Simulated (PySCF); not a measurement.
# C$_{2}$H$_{11}$NSi$_{3}$: geometry relaxation (part 1 of 2)

System: C$_{2}$H$_{11}$NSi$_{3}$.
Method: PBE0-D3(BJ)/def2-SVP geometry optimisation, gas phase (PySCF 2.14.0).

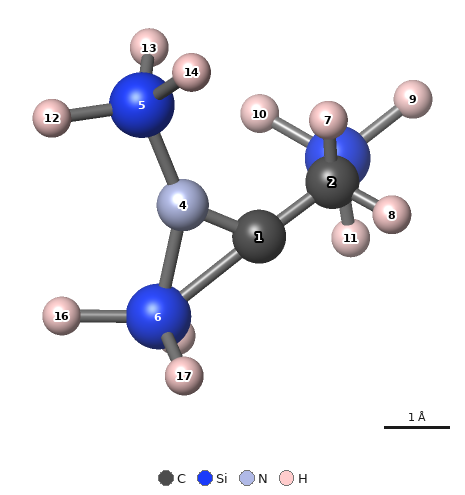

Figure 1. The input geometry (ball-and-stick view, seen at a tilt; atoms are numbered from 1 in the order of the input). Bond lengths as drawn: C–C 1.43 Å, C–H 1.08 to 1.10 Å, C–N 1.32 Å, C–Si 1.91 to 2.00 Å, H–Si 1.45 to 1.50 Å and N–Si 1.73 to 1.84 Å.

Key numbers

```tsv
quantity	value
outcome	converged
total energy	−1005.099864 hartree
dipole moment	1.86 D
point group	C1
hardware	1 CPU thread, shared host
wall time	4.3 min
peak memory	0.78 GiB
```

The input
```
{"job": {"xc": "PBE0", "basis": "def2-SVP", "d3": "d3bj", "grid": 2, "kind": "geom", "shake": 0.01}, "charge": 0, "multiplicity": 1}
C     -0.285494    -0.852432     0.078276
C      1.039042    -0.980288     0.602862
Si     2.238168    -0.336525    -0.743752
N     -1.028859     0.213384     0.313254
Si    -0.905422     1.623287     1.303106
Si    -1.894871    -0.612401    -1.087386
H      1.204568    -0.397903     1.522293
H      1.291424    -2.019899     0.782360
H      3.605295    -0.446241    -0.153431
H      1.963897     1.063943    -1.031283
H      2.127706    -1.161816    -1.926323
H     -2.160421     2.338827     1.164817
H      0.207240     2.435594     0.835185
H     -0.700767     1.183512     2.697343
H     -1.138305    -0.674536    -2.342689
H     -2.959524     0.394811    -1.397267
H     -2.613192    -1.771515    -0.597276
```

The first line tells a small driver script what to run in PySCF; the rest is the geometry in Å.

Command:
```bash
OMP_NUM_THREADS=1 python <driver script> task.json out
```

The program's output
```
step   0  E = -1005.08677833  max force = 0.020097
step   1  E = -1005.09584264  max force = 0.003660
step   2  E = -1005.09603722  max force = 0.002119
step   3  E = -1005.09614151  max force = 0.001668
step   4  E = -1005.09621694  max force = 0.002546
step   5  E = -1005.09642918  max force = 0.004462
step   6  E = -1005.09675679  max force = 0.008157
step   7  E = -1005.09717435  max force = 0.009077
step   8  E = -1005.09794005  max force = 0.008114
step   9  E = -1005.09862142  max force = 0.006176
step  10  E = -1005.09901907  max force = 0.003848
step  11  E = -1005.09931738  max force = 0.002855
step  12  E = -1005.09949426  max force = 0.003220
step  13  E = -1005.09970158  max force = 0.001606
step  14  E = -1005.09977961  max force = 0.001125
step  15  E = -1005.09983328  max force = 0.000750
step  16  E = -1005.09985468  max force = 0.000614
step  17  E = -1005.09986417  max force = 0.000249
optimisation converged
```

Trajectory as extended XYZ (Å, eV, eV/Å), 18 frames, from step=0 to step=17
```
17
Properties=species:S:1:pos:R:3:forces:R:3 step=0 energy=-27349.80431
C    -0.2855   -0.8524    0.0783   -0.3779   0.2148  -0.3354
C     1.0390   -0.9803    0.6029    0.6047   0.1988   0.3163
Si    2.2382   -0.3365   -0.7438    0.3247  -0.3344   1.0334
N    -1.0289    0.2134    0.3132   -0.3646  -0.9403  -0.7094
Si   -0.9054    1.6233    1.3031    0.0553   0.2247   0.5948
Si   -1.8949   -0.6124   -1.0874    0.2549   0.4556   0.5459
H     1.2046   -0.3979    1.5223    0.1488   0.1772   0.2249
H     1.2914   -2.0199    0.7824    0.3153  -0.5556   0.0116
H     3.6053   -0.4462   -0.1534    0.0498  -0.0054  -0.0672
H     1.9639    1.0639   -1.0313   -0.2122   0.6416  -0.1759
H     2.1277   -1.1618   -1.9263   -0.0627  -0.4370  -0.7327
H    -2.1604    2.3388    1.1648   -0.6030   0.4071  -0.0266
H     0.2072    2.4356    0.8352    0.5996   0.5258  -0.1058
H    -0.7008    1.1835    2.6973    0.0973   0.0350   0.3574
H    -1.1383   -0.6745   -2.3427    0.0939  -0.1640  -0.7118
H    -2.9595    0.3948   -1.3973   -0.3682   0.3298  -0.1679
H    -2.6132   -1.7715   -0.5973   -0.5555  -0.7737  -0.0517
17
Properties=species:S:1:pos:R:3:forces:R:3 step=1 energy=-27350.05096
C    -0.2706   -0.8314    0.0362   -0.0091  -0.0518  -0.0508
C     1.0475   -0.9823    0.6501    0.0929  -0.0650   0.0637
Si    2.3296   -0.3953   -0.6404   -0.0730   0.0705  -0.0171
N    -1.0420    0.2207    0.2514   -0.0059  -0.1328  -0.1323
Si   -0.9060    1.6729    1.2756    0.0005   0.1616   0.1882
Si   -1.9541   -0.6030   -1.1225   -0.0072   0.0253  -0.1073
H     1.1922   -0.3975    1.5812    0.0057   0.0128   0.0005
H     1.2924   -2.0418    0.8316   -0.0241   0.0118   0.0062
H     3.6965   -0.5156   -0.0577    0.0118  -0.0062   0.0485
H     2.0423    1.0315   -0.9683    0.0390   0.0151  -0.0177
H     2.2318   -1.2222   -1.8718   -0.0055  -0.0417  -0.0324
H    -2.1870    2.4121    1.1443   -0.0224   0.0017  -0.0193
H     0.2343    2.5285    0.8350    0.0095  -0.0086  -0.0398
H    -0.6792    1.2795    2.7004   -0.0213  -0.0252  -0.0444
H    -1.2973   -0.7422   -2.4648    0.0074   0.0685   0.0218
H    -3.0444    0.4300   -1.4060    0.0281  -0.0430   0.0463
H    -2.6946   -1.8442   -0.7545   -0.0263   0.0071   0.0857
17
Properties=species:S:1:pos:R:3:forces:R:3 step=2 energy=-27350.05626
C    -0.2673   -0.8318    0.0303    0.0159   0.0193   0.0123
C     1.0523   -0.9841    0.6443    0.0239  -0.0074   0.0302
Si    2.3374   -0.3975   -0.6439   -0.0192   0.0057  -0.0075
N    -1.0396    0.2198    0.2508    0.0340  -0.1090  -0.1020
Si   -0.9156    1.6773    1.2771   -0.0038   0.0595   0.0671
Si   -1.9564   -0.5998   -1.1194   -0.0261   0.0070  -0.0466
H     1.1972   -0.4000    1.5761    0.0012   0.0055  -0.0050
H     1.2942   -2.0439    0.8248   -0.0048   0.0020   0.0021
H     3.6968   -0.5277   -0.0416   -0.0025   0.0017   0.0121
H     2.0714    1.0320   -0.9810    0.0136  -0.0035  -0.0034
H     2.2445   -1.2322   -1.8736    0.0003  -0.0054   0.0027
H    -2.2038    2.4051    1.1396    0.0018  -0.0048  -0.0099
H     0.2204    2.5360    0.8287   -0.0035  -0.0074  -0.0133
H    -0.6900    1.2782    2.6981   -0.0089  -0.0094  -0.0061
H    -1.3067   -0.7237   -2.4653    0.0090   0.0399   0.0073
H    -3.0476    0.4315   -1.3865   -0.0227  -0.0098   0.0170
H    -2.6955   -1.8397   -0.7385   -0.0079   0.0163   0.0431
17
Properties=species:S:1:pos:R:3:forces:R:3 step=3 energy=-27350.05909
C    -0.2641   -0.8311    0.0203    0.0858  -0.0094   0.0273
C     1.0561   -0.9816    0.6374   -0.0350   0.0291   0.0043
Si    2.3493   -0.4000   -0.6438    0.0156  -0.0324   0.0095
N    -1.0381    0.2171    0.2448    0.0250  -0.0288  -0.0657
Si   -0.9200    1.6763    1.2765   -0.0161  -0.0231  -0.0204
Si   -1.9658   -0.5955   -1.1180   -0.0667   0.0378   0.0070
H     1.1969   -0.3957    1.5687    0.0046  -0.0008   0.0004
H     1.2971   -2.0411    0.8198    0.0019  -0.0044   0.0052
H     3.6989   -0.5336   -0.0186   -0.0019   0.0050  -0.0107
H     2.1013    1.0290   -0.9947   -0.0077  -0.0030   0.0016
H     2.2680   -1.2454   -1.8680    0.0034   0.0092   0.0097
H    -2.2128    2.3953    1.1349    0.0070   0.0013   0.0016
H     0.2116    2.5366    0.8205   -0.0025  -0.0011   0.0090
H    -0.6949    1.2702    2.6945    0.0006   0.0061   0.0107
H    -1.3272   -0.7001   -2.4698    0.0097   0.0094   0.0080
H    -3.0645    0.4324   -1.3646   -0.0329  -0.0040   0.0011
H    -2.7002   -1.8335   -0.7201    0.0093   0.0093   0.0017
17
Properties=species:S:1:pos:R:3:forces:R:3 step=4 energy=-27350.06115
C    -0.2600   -0.8305    0.0094    0.1309  -0.0449   0.0246
C     1.0590   -0.9781    0.6316   -0.0584   0.0426   0.0006
Si    2.3627   -0.4042   -0.6413    0.0245  -0.0353   0.0141
N    -1.0367    0.2145    0.2363    0.0157   0.0240  -0.0487
Si   -0.9221    1.6730    1.2735   -0.0244  -0.0599  -0.0570
Si   -1.9785   -0.5899   -1.1170   -0.1022   0.0767   0.0416
H     1.1950   -0.3901    1.5623    0.0088  -0.0042   0.0033
H     1.2996   -2.0371    0.8175   -0.0007  -0.0064   0.0088
H     3.7047   -0.5352    0.0008   -0.0015   0.0040  -0.0171
H     2.1241    1.0231   -1.0056   -0.0156  -0.0016   0.0022
H     2.2937   -1.2587   -1.8599    0.0038   0.0110   0.0077
H    -2.2169    2.3879    1.1311    0.0065   0.0038   0.0058
H     0.2069    2.5353    0.8157    0.0017   0.0019   0.0173
H    -0.6974    1.2625    2.6900    0.0046   0.0112   0.0144
H    -1.3507   -0.6772   -2.4739    0.0123  -0.0110   0.0093
H    -3.0875    0.4325   -1.3443   -0.0242  -0.0073  -0.0030
H    -2.7043   -1.8284   -0.7062    0.0181  -0.0046  -0.0238
17
Properties=species:S:1:pos:R:3:forces:R:3 step=5 energy=-27350.06692
C    -0.2456   -0.8306   -0.0261    0.2295  -0.1176   0.0278
C     1.0663   -0.9659    0.6162   -0.0815   0.0456   0.0091
Si    2.4017   -0.4169   -0.6314    0.0307  -0.0217   0.0100
N    -1.0305    0.2061    0.2057   -0.0110   0.1307  -0.0220
Si   -0.9236    1.6588    1.2598   -0.0379  -0.1159  -0.1108
Si   -2.0216   -0.5698   -1.1128   -0.2031   0.1656   0.1073
H     1.1867   -0.3702    1.5447    0.0159  -0.0084   0.0061
H     1.3057   -2.0229    0.8162   -0.0076  -0.0074   0.0159
H     3.7230   -0.5314    0.0557    0.0011  -0.0003  -0.0217
H     2.1811    1.0019   -1.0374   -0.0262   0.0001   0.0019
H     2.3716   -1.3003   -1.8307    0.0033   0.0100   0.0015
H    -2.2208    2.3686    1.1162    0.0031   0.0072   0.0109
H     0.2026    2.5256    0.8054    0.0105   0.0062   0.0286
H    -0.7031    1.2364    2.6729    0.0101   0.0177   0.0168
H    -1.4258   -0.6079   -2.4826    0.0198  -0.0571   0.0070
H    -3.1612    0.4332   -1.2798    0.0085  -0.0146  -0.0074
H    -2.7149   -1.8152   -0.6720    0.0349  -0.0400  -0.0808
17
Properties=species:S:1:pos:R:3:forces:R:3 step=6 energy=-27350.07584
C    -0.2140   -0.8323   -0.0950    0.3466  -0.1848   0.0413
C     1.0800   -0.9398    0.5901   -0.0960   0.0440   0.0336
Si    2.4702   -0.4416   -0.6132    0.0305   0.0135  -0.0096
N    -1.0168    0.1908    0.1402    0.0148   0.2636   0.0928
Si   -0.9236    1.6260    1.2292   -0.0395  -0.1636  -0.1574
Si   -2.1063   -0.5252   -1.1004   -0.4195   0.2308   0.1301
H     1.1716   -0.3263    1.5114    0.0260  -0.0105   0.0073
H     1.3162   -1.9917    0.8218   -0.0225  -0.0057   0.0212
H     3.7537   -0.5128    0.1479    0.0055  -0.0072  -0.0207
H     2.2754    0.9550   -1.1019   -0.0339   0.0018   0.0008
H     2.5100   -1.3828   -1.7668    0.0013   0.0046  -0.0065
H    -2.2193    2.3366    1.0789   -0.0029   0.0122   0.0149
H     0.2072    2.4971    0.7981    0.0205   0.0122   0.0393
H    -0.7227    1.1785    2.6371    0.0125   0.0241   0.0181
H    -1.5683   -0.4792   -2.4868    0.0228  -0.1311  -0.0251
H    -3.2928    0.4376   -1.1497    0.0840  -0.0122  -0.0129
H    -2.7291   -1.7905   -0.6210    0.0498  -0.0918  -0.1673
17
Properties=species:S:1:pos:R:3:forces:R:3 step=7 energy=-27350.08720
C    -0.1927   -0.8369   -0.1321    0.3525  -0.1824   0.0511
C     1.0866   -0.9204    0.5825   -0.0512   0.0142   0.0435
Si    2.5014   -0.4525   -0.6027    0.0152   0.0354  -0.0263
N    -1.0068    0.1804    0.0986   -0.0047   0.2629   0.1379
Si   -0.9157    1.5997    1.2099   -0.0291  -0.1362  -0.1329
Si   -2.1587   -0.4968   -1.0934   -0.4668   0.2247   0.0984
H     1.1625   -0.2916    1.4955    0.0205  -0.0065   0.0049
H     1.3216   -1.9673    0.8391   -0.0238  -0.0011   0.0183
H     3.7684   -0.4851    0.1880    0.0071  -0.0085  -0.0113
H     2.3068    0.9247   -1.1441   -0.0268   0.0023   0.0002
H     2.5780   -1.4309   -1.7225    0.0002  -0.0028  -0.0107
H    -2.2024    2.3249    1.0522   -0.0068   0.0129   0.0103
H     0.2290    2.4661    0.8080    0.0209   0.0120   0.0327
H    -0.7385    1.1367    2.6163    0.0064   0.0200   0.0116
H    -1.6488   -0.4178   -2.4863    0.0116  -0.1504  -0.0379
H    -3.3595    0.4458   -1.0764    0.1214   0.0044  -0.0112
H    -2.7397   -1.7796   -0.6129    0.0532  -0.1007  -0.1786
17
Properties=species:S:1:pos:R:3:forces:R:3 step=8 energy=-27350.10804
C    -0.1130   -0.8598   -0.2204    0.0869  -0.0511   0.0188
C     1.1089   -0.8411    0.5871    0.1916  -0.0975   0.0839
Si    2.5698   -0.4790   -0.5800   -0.0700   0.0931  -0.1106
N    -0.9748    0.1414   -0.0358    0.0435   0.0368   0.4172
Si   -0.8814    1.4909    1.1516    0.0275   0.1186   0.0876
Si   -2.3174   -0.3968   -1.0673   -0.3055  -0.0142  -0.2373
H     1.1481   -0.1436    1.4535   -0.0191  -0.0069  -0.0159
H     1.3414   -1.8604    0.9445   -0.0234   0.0188  -0.0169
H     3.8109   -0.3512    0.2399    0.0029   0.0027   0.0405
H     2.3300    0.8053   -1.3034    0.0274   0.0059   0.0033
H     2.7370   -1.5821   -1.5636   -0.0039  -0.0378  -0.0139
H    -2.1059    2.3092    0.9538   -0.0205   0.0147  -0.0216
H     0.3398    2.3089    0.9015   -0.0055   0.0170  -0.0296
H    -0.8330    0.9786    2.5540   -0.0326  -0.0157  -0.0337
H    -1.8689   -0.2866   -2.4757   -0.1006  -0.0936  -0.1101
H    -3.5102    0.5067   -0.8635    0.1765   0.1101   0.0085
H    -2.7898   -1.7409   -0.6563    0.0247  -0.1008  -0.0702
17
Properties=species:S:1:pos:R:3:forces:R:3 step=9 energy=-27350.12658
C    -0.1396   -0.8654   -0.1342    0.0120   0.0000   0.0587
C     1.1109   -0.9024    0.6244    0.1501  -0.0634   0.0964
Si    2.5059   -0.4605   -0.6002   -0.0924   0.0444  -0.0711
N    -0.9728    0.1578    0.0613   -0.2403  -0.3176  -0.2167
Si   -0.8926    1.5549    1.1824    0.0274   0.1390   0.1777
Si   -2.2279   -0.4476   -1.0838    0.0736   0.1337  -0.0856
H     1.1879   -0.2428    1.5160   -0.0389   0.0448  -0.0024
H     1.3467   -1.9379    0.9264    0.0135   0.0200  -0.0386
H     3.7988   -0.4029    0.1433    0.0008   0.0061   0.0430
H     2.2208    0.8759   -1.2022    0.0369   0.0083   0.0000
H     2.5955   -1.4844   -1.6757    0.0026  -0.0306  -0.0150
H    -2.1376    2.3393    0.9718   -0.0092  -0.0064  -0.0310
H     0.3052    2.3946    0.8905    0.0056  -0.0153  -0.0494
H    -0.8140    1.1017    2.6042   -0.0211  -0.0328  -0.0427
H    -1.7280   -0.4088   -2.4872   -0.0109   0.0126   0.0708
H    -3.3941    0.5084   -1.0016    0.0423   0.0587   0.0299
H    -2.7734   -1.7805   -0.7157    0.0481  -0.0015   0.0762
```

Hardware used: one thread of Arm Neoverse V2. The machine was shared with other jobs.
